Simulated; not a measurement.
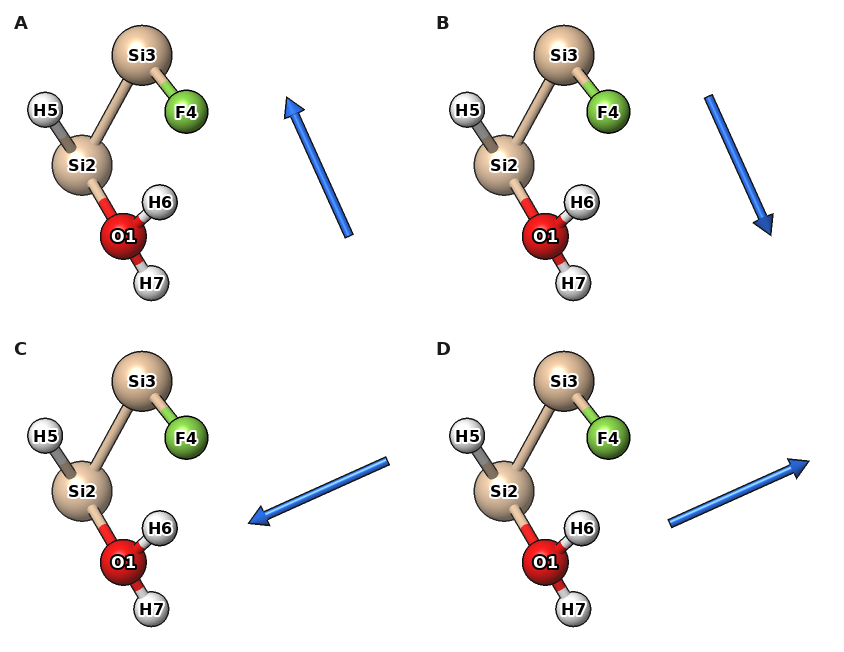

The same molecule four times, each with an arrow. Computed geometry: PBE0-D4/def2-TZVP optimisation. No frequency run is at hand to confirm it as a minimum. Method: RKS PBE0-D4/def2-TZVP.

Question: Which arrow points along the dipole moment, from the negative to the positive end?

Answer: B. The dipole moment is 3.73 D; it points from the side of Si3 to the side of H7 (the outermost atoms at the two ends).

The PBE0-D4/def2-TZVP run behind this (7 atoms in its input) took 2.9 min on 2 threads of Arm Neoverse V1. The host was shared, so the time is rough. The program was a development build.
